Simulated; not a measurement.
**Run report: GaSbCO, single-point calculation**

GaSbCO (slab, 4 atoms in the cell), computed with DFT PBE+D3(BJ), scalar-relativistic, plane waves, PAW, PAW set soft_1, no spin polarisation.

Figures and captions count atoms from 1; the log counts them from 0 in places.

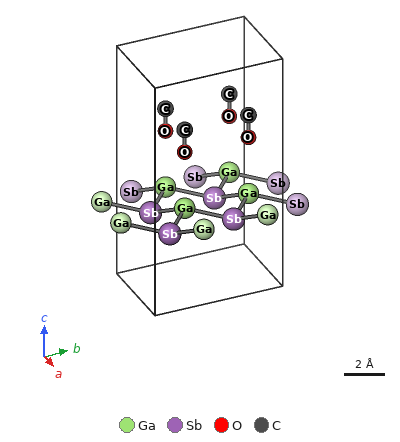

The structure (ball-and-stick view of the 2 × 2 repeat of the cell, with the vacuum cut short, seen slightly off an axis; neighbours outside the cell are drawn fainter). Near neighbours in the crystal (not all of them lie inside the picture): Ga has 3 Sb at 2.61 Å; Sb has 3 Ga at 2.61 Å; O has 1 C at 1.15 Å; C has 1 O at 1.15 Å.

**Key numbers**

| quantity | value |
| --- | --- |
| outcome | converged |
| electrons treated | 38 |
| free energy | −11084.0945 eV |
| work function, top face | 4.02 eV |
| work function, bottom face | 4.73 eV |
| Fermi energy | −1.368 eV |
| gap on the k-point mesh | 0.93 eV |
| work function (upper face) | 4.02 eV |
| largest force (length of the vector) | 1.609 eV/Å |
| hardware | 1 thread of Arm Neoverse V2, 24 GiB of memory available, shared host |
| wall time | 6.8 s |
| peak memory | 0.44 GiB |

**The input**
```yaml
crystal:
  lattice:
    - [4.3491655765, 0.0, 0.0]
    - [-2.1745827882, 3.7664878745, 0.0]
    - [0.0, 0.0, 19.2551451955]
  atoms:
    - { symbol: Ga, position: [0.3333333333, 0.6666666667, 0.2443578144] }
    - { symbol: Sb, position: [0.6666666667, 0.3333333333, 0.2077366833] }
    - { symbol: O, position: [0.3333333333, 0.6666666667, 0.3949669098] }
    - { symbol: C, position: [0.3333333333, 0.6666666667, 0.4546912063] }
basis:
  ecutwfc: 420
kpoints:
  mp_grid: { grid: [6, 6, 1] }
hamiltonian:
  xc: pbe
  pseudopotentials: { kind: paw, paw: { folder: soft_1 } }
  dispersion: d3bj
scf:
  occupations: { method: gaussian, width: 0.05 }
output:
  forces: true
  eigenvalues: true
efield:
  axis: 3
  dipole_correction: true
  ramp_width: 0.04
```

Launched with:
```bash
dft run input.yaml --threads 1 --pin off --max-ram 3072MiB --backend cpu --events-out ev --progress --plain --runs-dir out
```

**Output**
```
Engine: dft, aarch64-unknown-linux-gnu
Pseudopotentials: kind: paw
Pseudopotential: Ga, paw, valence charge 13, recommended cutoff 420 eV (normal), [file]
Pseudopotential: Sb, paw, valence charge 15, recommended cutoff 420 eV (normal), [file]
Pseudopotential: O, paw, valence charge 6, recommended cutoff 420 eV (normal), [file]
Pseudopotential: C, paw, valence charge 4, recommended cutoff 420 eV (normal), [file]
Functional definition: PBE
  parameter kappa = 0.804
  parameter beta = 0.06672455060314922
  exchange = pbe_x(kappa = kappa, mu = beta*pi^2/3)
  correlation = pbe_c(beta = beta)
Crystal: 4 atoms, lattice volume = 315.420 Å³
Basis set: ecut = 420 eV, 6251 PW (Γ), exchange–correlation on 60×60×270 points (8 copies of the dense FFT grid, shifted against one another)
Bands: 23, of which v1, the nominal top of the filled ones, is band 19 counted from 1 (18 counted from 0)
Symmetry: 6 space group operations
Space group: P3m1 (ITA 156), of the structure as read, at distance tolerance 6.8e-5 Å
k-points: 7 of 36 (time reversal used)
Non-local potential: Ga, projectors of the file, l = 0: 2, l = 1: 2, l = 2: 3, l = 3: 1
Non-local potential: Sb, projectors of the file, l = 0: 2, l = 1: 2, l = 2: 2, l = 3: 1
Non-local potential: O, projectors of the file, l = 0: 2, l = 1: 2, l = 2: 1
Non-local potential: C, projectors of the file, l = 0: 2, l = 1: 2, l = 2: 1
PAW form: soft (Blöchl's): semilocal exchange-correlation on the pseudo side does not see the compensation charge
PAW one-centre angular grid: Ga, 590 points (default); XC on 64 Gauss nodes
PAW one-centre angular grid: Sb, 590 points (default); XC on 64 Gauss nodes
PAW one-centre angular grid: O, 110 points (default); XC on 64 Gauss nodes
PAW one-centre angular grid: C, 110 points (default); XC on 64 Gauss nodes
Initial wavefunctions: pseudopotential atomic-orbital guess
Functional: x = pbe(κ = 0.804, μ = 0.2195149727645171), c = pbe(β = 0.06672455060314922)
SCF iter   1: F=—  HF=-11084.931149 eV  |F-HF|=—  |Δ(HF+E_count)|=         —  Δρ=3.55e-2  dr2=2.98e0  ethr=3.10e-3  p=0.000 e·Å  D=2.85e-6 V/Å  ΔV_dip=-0.00 eV  dr2_dipole=6.41e-2  V_vac-E_F(+/−)=5.46/5.46 eV  ⟨swp⟩=7.0  Hψ=869  notcnv=0
efield: sawtooth ramp at fractional position 0.8112 (placed from the atoms, in the widest stretch of the axis that holds none; the zero of the levels goes with the place), width 0.0400; the density the first Hamiltonian is built on has a dipole p = 0.000 e·Å; the dipole correction subtracts the counter field D = 2.85e-6 V/Å, which shifts the + side's vacuum level by -0.00 eV against the − side's; the planar-averaged density in the ramp window peaks in size at 3.1e-6 e/Å³
preconditioner: auto → Resta (q_TF=auto, 1.917 Å⁻¹)  ε∞=1.9  [insulator: Δε(μ)=0.908 eV  Ē_g=11.510 eV  σ=0.050 eV  W_gap=1.00  n_scr=40 (ndim 8)  ℏωp=10.7 eV  f_vac=0.606  D(μ)=0.00/eV (n_scr^D=0)  ε∞_Penn≈1.9  vacuum switching on, ρ_ref=9.6e-3 e/Å³]
SCF iter   2: F=—  HF=-11084.342829 eV  |F-HF|=—  |Δ(HF+E_count)|=   5.88e-1  Δρ=2.14e-2  dr2=1.16e0  ethr=3.10e-3  p=0.147 e·Å  D=8.46e-2 V/Å  ΔV_dip=-1.63 eV  dr2_dipole=6.75e-2  V_vac-E_F(+/−)=3.75/5.38 eV  ⟨swp⟩=3.0  Hψ=370  notcnv=0
SCF iter   3: F=—  HF=-11084.178579 eV  |F-HF|=—  |Δ(HF+E_count)|=   1.64e-1  Δρ=1.17e-2  dr2=4.06e-1  ethr=3.04e-3  p=0.020 e·Å  D=1.15e-2 V/Å  ΔV_dip=-0.22 eV  dr2_dipole=1.48e-2  V_vac-E_F(+/−)=4.76/4.98 eV  ⟨swp⟩=2.1  Hψ=345  notcnv=0
SCF iter   4: F=—  HF=-11084.100335 eV  |F-HF|=—  |Δ(HF+E_count)|=   7.82e-2  Δρ=3.20e-3  dr2=3.40e-2  ethr=1.07e-3  p=0.044 e·Å  D=2.51e-2 V/Å  ΔV_dip=-0.48 eV  dr2_dipole=3.80e-3  V_vac-E_F(+/−)=4.29/4.77 eV  ⟨swp⟩=2.1  Hψ=333  notcnv=0
SCF iter   5: F=—  HF=-11084.094733 eV  |F-HF|=—  |Δ(HF+E_count)|=   5.60e-3  Δρ=9.79e-4  dr2=5.11e-3  ethr=8.95e-5  p=0.071 e·Å  D=4.06e-2 V/Å  ΔV_dip=-0.78 eV  dr2_dipole=2.95e-4  V_vac-E_F(+/−)=4.02/4.80 eV  ⟨swp⟩=3.7  Hψ=294  notcnv=0
SCF iter   6: F=—  HF=-11084.094249 eV  |F-HF|=—  |Δ(HF+E_count)|=   4.84e-4  Δρ=2.62e-4  dr2=1.52e-4  ethr=1.35e-5  p=0.066 e·Å  D=3.77e-2 V/Å  ΔV_dip=-0.73 eV  dr2_dipole=6.68e-6  V_vac-E_F(+/−)=4.01/4.74 eV  ⟨swp⟩=1.4  Hψ=221  notcnv=0
SCF iter   7: F=—  HF=-11084.094362 eV  |F-HF|=—  |Δ(HF+E_count)|=   1.13e-4  Δρ=1.13e-4  dr2=3.19e-5  ethr=4.01e-7  p=0.064 e·Å  D=3.70e-2 V/Å  ΔV_dip=-0.71 eV  dr2_dipole=3.34e-8  V_vac-E_F(+/−)=4.02/4.73 eV  ⟨swp⟩=2.0  Hψ=259  notcnv=0
SCF iter   8: F=—  HF=-11084.094468 eV  |F-HF|=—  |Δ(HF+E_count)|=   1.06e-4  Δρ=3.52e-5  dr2=3.88e-6  ethr=8.38e-8  p=0.064 e·Å  D=3.68e-2 V/Å  ΔV_dip=-0.71 eV  dr2_dipole=2.96e-7  V_vac-E_F(+/−)=4.03/4.73 eV  ⟨swp⟩=2.0  Hψ=250  notcnv=0
SCF iter   9: F=—  HF=-11084.094468 eV  |F-HF|=—  |Δ(HF+E_count)|=   6.66e-7  Δρ=1.10e-5  dr2=2.78e-7  ethr=1.02e-8  p=0.064 e·Å  D=3.69e-2 V/Å  ΔV_dip=-0.71 eV  dr2_dipole=1.91e-8  V_vac-E_F(+/−)=4.02/4.73 eV  ⟨swp⟩=3.0  Hψ=299  notcnv=0
SCF iter  10: F=-11084.094468 eV  HF=-11084.094468 eV  |F-HF|=5.49e-9  |Δ(HF+E_count)|=   1.79e-7  Δρ=1.91e-6  dr2=1.17e-8  ethr=2.63e-10  p=0.064 e·Å  D=3.69e-2 V/Å  ΔV_dip=-0.71 eV  dr2_dipole=6.83e-10  V_vac-E_F(+/−)=4.02/4.73 eV  ⟨swp⟩=7.1  Hψ=805  notcnv=0
SCF 1 converged in 10 iterations: F = -11084.094468 eV  dr2 = 1.17e-8
  greatest PAW one-centre occupation: 0.995 electrons in one spin orbital (limit 2), on the Sb atom at site 1 (counted from 0), in its partial waves of l = 2
```

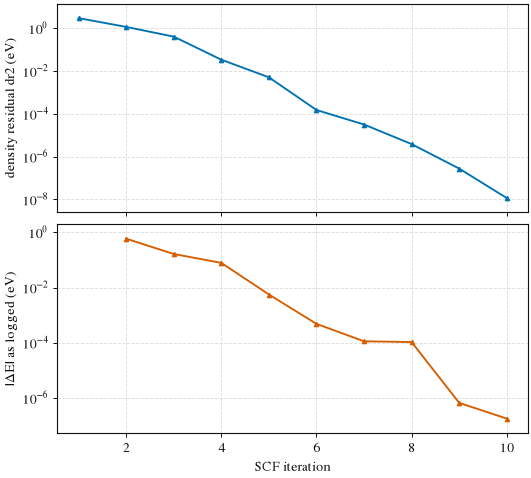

Convergence of the self-consistent field: density residual dr2 and size of the energy change against the SCF iteration. The residual falls at every step.

```
SCF converged after 10 iterations
Free energy (F): -11084.094468 eV
Harris-Foulkes:  -11084.094468 eV  (|F-HF|=5.49e-9)
Internal energy: -11084.094468 eV  (E = F + TS)
E sigma→0 (E₀):  -11084.094468 eV
Fermi energy:    -1.368234 eV
Dipole field:    D = 0.036854 V/Å  (p = 0.064242 e·Å, saw-weighted, corrected)
Work function:   Φ+ = 4.0229 eV   Φ− = 4.7325 eV
Levels:          The Fermi level and band energies are counted from a zero that moves with the ramp; work functions are not
--- Per-component energies (eV) ---
  E_band       = -638.285718
  E_kinetic    = 516.552679
  E_local      = -17103.832891  (includes V_loc(G=0)·N_el)
  E_nonlocal   = 374.121147
  E_hartree    = 8335.398424
  E_xc         = -274.399273
  E_vxc        = -287.002291  (∫ρ·V_xc dr)
  E_paw        = -6795.038785  (= ΣΔE_a)
  E_vpaw       = -810.420692  (= ΣTr[D̂ρ^β])
  E_aug_tail   = 0.000716  (compensation charges beyond the density's cutoff)
  E_efield     = 0.001184  (sawtooth field / dipole correction)
  E_vefield    = 1.496053  (∫n·V_field dr)
  E_ewald      = 3863.506518
  E_disp       = -0.404187  (pairwise vdW)
  E_smearing   = -0.000000  (= −TS)
  E_closure    = 0.000000  (closes the sum)
  Σ components = -11084.094468   (vs F -11084.094468, Δ=0.00e0)
--- Forces (eV/Å), atoms counted from 1 ---
  atom   1  Ga     0.00000000     0.00000000    -0.12820100
  atom   2  Sb    -0.00000000     0.00000000    -0.04432331
  atom   3  O      0.00000000    -0.00000000     1.60862525
  atom   4  C     -0.00000000     0.00000000    -1.43609468
  max |Σ_I F_I| component: 6.26e-6 eV/Å
--- Band table (eV; the first three rows and the last of 7) ---
  k-point 0: bands = ["-29.8392", "-29.8392", "-29.7856", "-29.7856", "-29.7851", "-26.9446", "-16.4274", "-16.3665", "-16.3665", "-16.2944", "-16.2944", "-12.2882", "-11.6731", "-9.4869", "-9.4869", "-7.1339", "-4.2362", "-1.8347", "-1.8347", "-0.9037", "0.2625", "0.2625", "1.4381"]
  k-point 1: bands = ["-29.8395", "-29.8382", "-29.7859", "-29.7856", "-29.7844", "-26.9429", "-16.4226", "-16.3704", "-16.3668", "-16.2971", "-16.2897", "-12.2527", "-11.4561", "-9.5341", "-9.4968", "-7.0752", "-4.7233", "-3.1430", "-2.2797", "0.0306", "0.2292", "0.4082", "1.5424"]
  k-point 2: bands = ["-29.8400", "-29.8361", "-29.7866", "-29.7856", "-29.7830", "-26.9395", "-16.4124", "-16.3789", "-16.3676", "-16.3026", "-16.2801", "-12.2070", "-10.8259", "-9.6229", "-9.5167", "-6.9909", "-6.4790", "-2.9191", "-2.8570", "-0.3411", "0.0182", "0.1616", "1.0485"]
  k-point 6: bands = ["-29.8378", "-29.8370", "-29.7866", "-29.7862", "-29.7820", "-26.9370", "-16.3996", "-16.3874", "-16.3705", "-16.3061", "-16.2743", "-12.1838", "-10.0000", "-9.6113", "-9.6037", "-7.7151", "-6.8275", "-4.6467", "-1.8878", "-0.3530", "-0.2606", "-0.2393", "2.7673"]
```

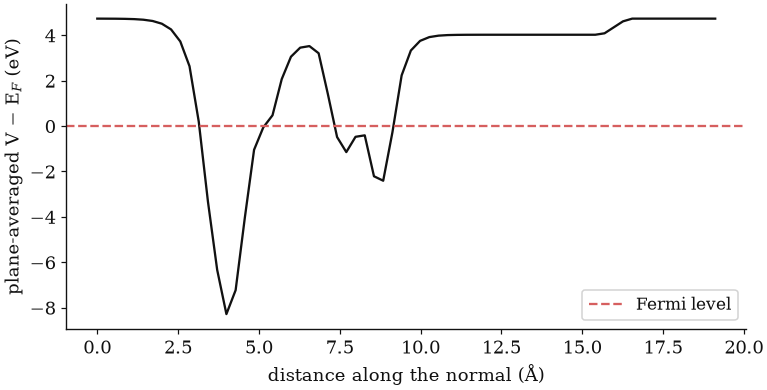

Plane average of the electrostatic potential energy of an electron across the cell, from the Fermi level. The vacuum level lies 4.02 eV above the Fermi level on the upper side and 4.73 eV on the lower.

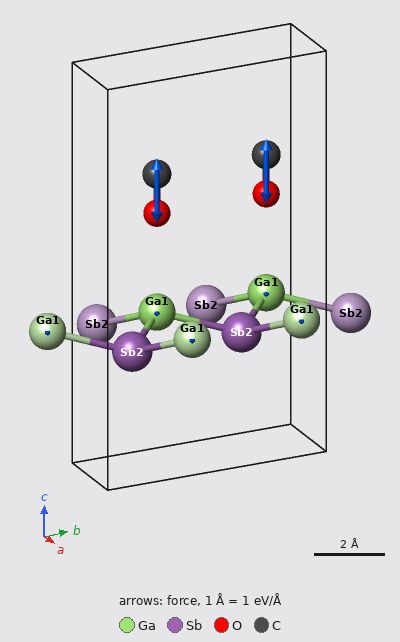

Forces on the atoms as blue arrows (ball-and-stick view of the 1 × 2 repeat of the cell, with the vacuum cut short, seen slightly off an axis; neighbours outside the cell are drawn fainter; atoms are numbered from 1 in the order of the input); the smallest are left out. The largest act on O3 (1.61 eV/Å); C4 (1.44 eV/Å). The geometry is not a stationary point of this energy.
